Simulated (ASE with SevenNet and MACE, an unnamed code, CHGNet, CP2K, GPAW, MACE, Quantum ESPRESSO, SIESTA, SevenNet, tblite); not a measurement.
# Machine-learned potentials runs on AlP(100) slab, H on both faces (90 atoms)

How do the settings of machine-learned potentials change the result for AlP(100) slab, H on both faces (90 atoms)? A plane-wave run serves as the yardstick.

Main program and level: ASE with SevenNet and MACE; the method is named at each step.

**1. The starting structure**

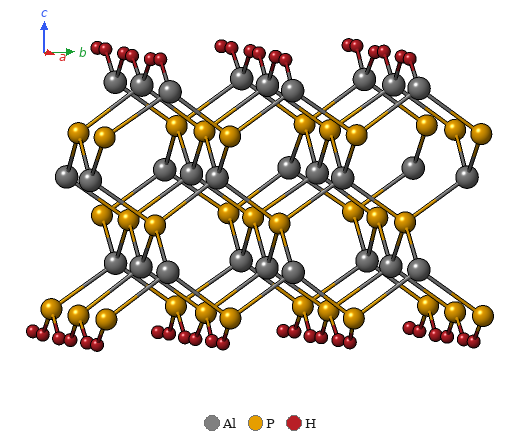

The cell as given, from the side, with the c axis up (aluminium grey, phosphorus orange, hydrogen red). Bonds to atoms that aren't drawn are left out. Some periodic images of atoms are drawn too.

The cell holds 90 atoms: 27 Al, 27 P and 36 H. Cell: a = 11.589 Å, b = 11.589 Å, c = 18.561 Å, α = 90.0°, β = 90.0°, γ = 90.0°. It derives from AlP (zinc-blende). Zinc-blende AlP (a = 5.463 Å), (100) slab of 6 atomic planes, 3 x 3 surface cells, H on the broken bonds of both faces, 10 Å of vacuum; displaced by a Gaussian of 0.02 Å. Then every atom was moved at random, 0.02 Å r.m.s. a Cartesian component (hydrogen 0.6 of that). Regions: slab, 54 atoms (27 Al and 27 P); hydrogen, 36 atoms (36 H). Vacuum lies along c.

The yardstick, on the same geometry:

- method: Kohn-Sham DFT, PBE, PAW, plane waves (unnamed code); cutoff 420 eV, Γ point, fermi-dirac smearing of 0.05 eV; PAW set soft_2
- r.m.s. force component: 0.5113 eV/Å
- longest force: 2.23 eV/Å
- SCF cycles: 18
- time: 13 s on 8 threads of Arm Neoverse V2, shared host
- CPU time: 93 s

**2. SevenNet l3i5 potential**

Method: machine-learned interatomic potential SevenNet l3i5, trained on PBE(+U) plane-wave data.

Input file run.py:

```python
import numpy as np
from ase.io import read
import mlip  # loads the published weights by name

atoms = read("structure.xyz")
atoms.calc = mlip.calc("7net-l3i5")
energy = atoms.get_potential_energy()
forces = atoms.get_forces()
print(f"energy {energy:.6f} eV")
print("forces (eV/A)")
for i, (a, f) in enumerate(zip(atoms, forces)):
    print(f"{i:4d} {a.symbol:2s} {f[0]:10.5f} {f[1]:10.5f} {f[2]:10.5f}")
```

Input file structure.xyz:

```xyz
90
Lattice="11.58877 0.00000 0.00000 0.00000 11.58877 0.00000 0.00000 0.00000 18.56080" Properties=species:S:1:pos:R:3 pbc="T T T"
Al 3.08111 1.96464 7.17152
P 3.07717 3.82429 5.85742
Al 1.17939 3.88328 9.88957
P 1.21427 1.94506 8.53203
Al 3.08690 1.95700 12.62190
P 3.05410 3.85083 11.28385
Al 3.12120 5.81976 7.21700
P 3.08794 7.72600 5.81937
Al 1.14787 7.71592 9.91351
P 1.15772 5.85117 8.56340
Al 3.08342 5.84561 12.69614
P 3.14345 7.77120 11.30872
Al 3.06917 9.70641 7.17208
P 3.05758 11.58657 5.80285
Al 1.18101 11.53071 9.87546
P 1.18171 9.67685 8.57862
Al 3.09930 9.61926 12.63916
P 3.07473 11.54299 11.23949
Al 6.96972 1.92003 7.21662
P 6.97412 3.91457 5.81547
Al 5.00391 3.89267 9.92297
P 5.01481 1.95514 8.55374
Al 6.97737 1.94332 12.69503
P 6.92510 3.88212 11.28237
Al 6.94909 5.80041 7.15575
P 6.96879 7.69228 5.84944
Al 5.03011 7.75520 9.91833
P 5.02686 5.78419 8.59309
Al 6.97818 5.80783 12.65568
P 6.88628 7.75254 11.28237
Al 6.96288 9.61045 7.17264
P 6.94457 0.00139 5.76721
Al 5.02292 0.04589 9.86562
P 4.96903 9.61648 8.55115
Al 6.98305 9.69401 12.63248
P 6.95825 0.00012 11.26344
Al 10.77999 1.93706 7.21069
P 10.81626 3.85048 5.80693
Al 8.90307 3.84828 9.96270
P 8.91084 1.94008 8.54632
Al 10.85288 1.98678 12.64751
P 10.78694 3.84782 11.28589
Al 10.81035 5.78488 7.17579
P 10.81765 7.64697 5.77074
Al 8.88928 7.71592 9.92316
P 8.85741 5.77828 8.56395
Al 10.82739 5.76321 12.65048
P 10.79413 7.74280 11.29202
Al 10.83388 9.64533 7.22052
P 10.83318 0.03059 5.81027
Al 8.85394 11.54995 9.91704
P 8.90887 9.63201 8.57101
Al 10.79934 9.65773 12.68297
P 10.85126 11.56246 11.29350
H 4.22005 3.85790 4.96817
H 1.90264 3.86636 4.98246
[... 30 atom lines left out ...]
H 0.37779 0.00093 5.02534
H 9.65750 11.58309 4.99601
H 0.51095 9.68450 13.56813
H 9.50175 9.64800 13.51913
```

Run with:

```
OMP_NUM_THREADS=1 python run.py > output.txt
```

The program printed:

```text
energy -384.466644 eV
forces (eV/A)
   0 Al    0.25404   -0.66207    0.58673
   1 P    -0.12624    0.95844   -1.18032
   2 Al   -0.34756   -0.07370    0.13363
   3 P    -0.67313   -0.13919   -0.10306
   4 Al   -0.14095   -0.49540   -0.47419
   5 P     0.24403    0.55896    0.30562
   6 Al   -0.14571   -0.22194    0.28965
   7 P     0.04493    0.11892   -0.09447
   8 Al    0.19901    0.40734    0.57808
   9 P    -0.00169   -0.43018   -0.64568
  10 Al    0.06081   -0.16675   -1.37187
  11 P    -0.57993   -0.66214   -0.15009
  12 Al    0.03736   -0.49626    0.48257
  13 P     1.40562    0.24013   -0.10183
  14 Al   -0.22826    0.84116    0.48463
  15 P    -0.17583   -0.64238   -0.79823
  16 Al   -1.08755    0.44635   -0.76281
  17 P     0.29431    0.36170    0.42349
  18 Al   -0.11400    0.24714    0.02562
  19 P    -0.55485   -0.89267   -0.24160
  20 Al   -0.03344   -0.27357    0.25676
  21 P     0.06931    0.15807   -0.54780
  22 Al   -0.48836   -0.01432   -1.64274
  23 P     0.16025   -0.19043    0.31892
[...]
82 H     0.41440   -0.02767   -0.49372
  83 H    -0.59097   -0.05531   -0.64117
  84 H     0.06385   -0.01092    0.18273
  85 H    -0.24588   -0.02116    0.41868
  86 H     0.76018    0.02743   -0.70875
  87 H     0.12005    0.03928   -0.09554
  88 H     0.47641   -0.02441    0.45555
  89 H    -0.64961   -0.00835    0.64822
```

Hardware: 1 thread of Arm Neoverse V2, shared host.

Banners, paths, timers and routine set-up lines are dropped from the logs unmarked, and long logs keep their key lines alone; longer cuts are marked.

Against the reference:

```yaml
r_m_s_force_component: 0.4733 eV/Å
r_m_s_difference_of_force_components: 290.3 meV/Å
longest_difference_of_force_vectors: 921.6 meV/Å
force_difference_over_r_m_s_force: 56.76 %
slope_of_forces_against_the_reference_s: 0.7673
correlation_of_force_components: 0.8289
```

Length of the force difference by element (eV/Å):

```csv
element,atoms,mean,most
Al,27,0.36,0.66
H,36,0.35,0.47
P,27,0.68,0.92
```

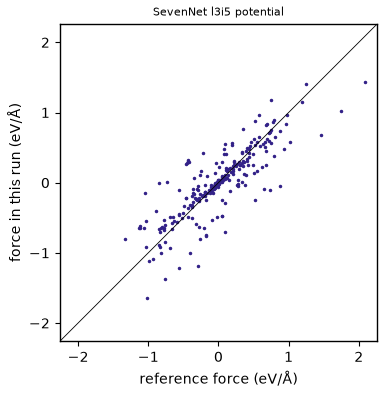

Force components against those of the reference; the line marks equality.

Local excerpt of 9 atoms (numbers count through the whole input) about Al23, which bears the longest force; x, y, z are measured from there.

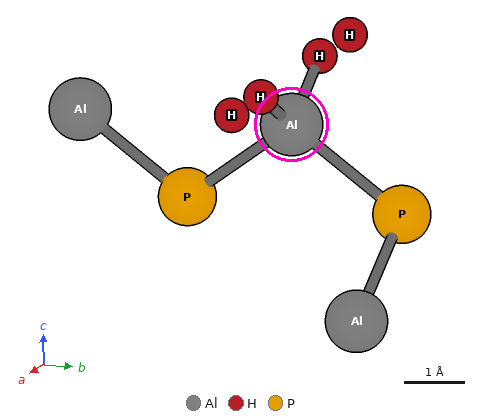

The atoms of the table, within 3.8 Å (arrows a, b, c point along x, y, z); some may hide others; the central atom is ringed.

```csv
atom,x,y,z,distance (Å),bonds,Fx,Fy,Fz (eV/Å)
Al23,0.00,0.00,0.00,0.00,4,-0.49,-0.01,-1.64
H70,1.27,0.00,0.83,1.52,1,0.88,-0.01,0.82
H69,-1.32,-0.02,0.83,1.56,1,-0.54,-0.02,0.49
P24,-0.05,1.94,-1.41,2.40,4,0.16,-0.19,0.32
P36,-0.02,-1.94,-1.43,2.41,4,-0.23,0.31,0.26
H57,-2.59,0.00,0.85,2.72,1,0.16,0.01,0.21
H82,2.58,0.02,0.88,2.73,1,-0.04,0.03,0.21
Al35,0.01,-3.84,-0.06,3.84,4,-1.12,-0.13,-0.47
Al39,1.93,1.90,-2.73,3.85,4,-0.46,0.11,-0.29
```

Atoms are counted from 1 here, from 0 in the log.

Forces lie 57 % from the reference's.

**3. MACE MP-0b3 medium potential**

Method: machine-learned interatomic potential MACE MP-0b3 medium, trained on PBE(+U) plane-wave data.

Changes to run.py since step 2:

```diff
@@ -5,3 +5,3 @@
 atoms = read("structure.xyz")
-atoms.calc = mlip.calc("7net-l3i5")
+atoms.calc = mlip.calc("mace-mp-0b3-medium")
 energy = atoms.get_potential_energy()
```

structure.xyz is that of step 2.

The program printed:

```text
energy -385.829186 eV
forces (eV/A)
   0 Al    0.28951   -0.65540    0.09204
   1 P    -0.11644    0.89363   -0.64539
   2 Al   -0.37183   -0.01711    0.03017
   3 P    -0.73661   -0.17652   -0.13565
   4 Al   -0.07667   -0.58241    0.00466
   5 P     0.26576    0.70586    0.28286
   6 Al   -0.16117   -0.22017   -0.16672
   7 P     0.11327    0.09457    0.33864
   8 Al    0.20757    0.41527    0.45930
   9 P     0.00262   -0.48589   -0.66000
  10 Al    0.09011   -0.23482   -0.70164
  11 P    -0.69043   -0.85776   -0.33162
  12 Al    0.02174   -0.44442   -0.00239
  13 P     1.36371    0.30147    0.46784
  14 Al   -0.27154    0.85067    0.30467
  15 P    -0.19810   -0.71562   -0.89964
  16 Al   -0.66265    0.58519    0.07772
  17 P     0.36602    0.49529    0.55339
  18 Al   -0.10757    0.18422   -0.41554
  19 P    -0.56960   -0.77794    0.22302
  20 Al   -0.08036   -0.32252    0.15273
  21 P     0.07241    0.16339   -0.60665
  22 Al   -0.38003   -0.04936   -0.95412
  23 P     0.20328   -0.21273    0.30118
[...]
82 H    -0.21103    0.00969   -0.53346
  83 H     0.04133    0.01313   -0.66343
  84 H     0.26996    0.00465    0.14398
  85 H    -0.58868   -0.00699    0.31605
  86 H     0.14982    0.00569   -0.76389
  87 H     0.73776    0.01250   -0.11757
  88 H     0.67795   -0.01436    0.29537
  89 H    -0.77940    0.01477    0.45592
```

Against the reference:

* r.m.s. force component: 0.4612 eV/Å
* r.m.s. difference of force components: 283.8 meV/Å
* longest difference of force vectors: 796 meV/Å
* force difference over r.m.s. force: 55.5 %
* slope of forces against the reference's: 0.7528
* correlation of force components: 0.8346

Against the first run (57 %), the force difference from the reference is 56 %.

**4. The ladder**

Differences are against the plane-wave reference, forces as r.m.s. over components; share is that over the reference's r.m.s. force, slope the least-squares factor from reference forces to these. Total energies of different programs have different zeros and aren't compared.

```csv
run,"Δ force, r.m.s. (meV/Å)",share (%),slope,cores,CPU time,memory (GiB)
reference,-,-,-,8,93 s,2.1
SevenNet l3i5 potential,290,56.8,0.767,1,-,-
MACE MP-0b3 medium potential,284,55.5,0.753,1,-,-
```

CPU time is summed over cores on a shared host, where runs went side by side, so it is rough. Memory under MPI is the largest rank's times the ranks.

**5. Outcome**

| Property | Result |
| --- | --- |
| nearest in forces | MACE MP-0b3 medium potential, 56 % |

What this shows: Machine-learned potentials differ by 56 % (MACE MP-0b3 medium potential) to 57 % (SevenNet l3i5 potential); they were trained on other programs' data. Among those trained on PBE data the slope goes as low as 0.75, with a correlation of 0.83, so directions differ as well as sizes. Machine-learned potentials mimic data converged in k, so the reference's own k-point error enters their differences. Caps of real hydrogen don't mimic the fractional bonds of a polar compound, so surface states and strained caps may belong to the model. The electronic-structure runs sample only Γ, in a cell whose shortest periodic width is 12 Å, which is coarse for a cell with partly filled levels.

[Also dropped from logs without a mark: logging warnings of Python, and SIESTA's first energy breakdown and zero terms.]

[Logs are printed without paths, hosts, clocks, repeated set-up lines and the standing remarks that a program may print on its own settings, such as how far it seeks lower states.]

[Hosts, paths, dates, database ids (printed as entryN), source tags and the programs' standing remarks are cut or masked in the printed files.]

[This study's Quantum ESPRESSO runs used version 7.5.]
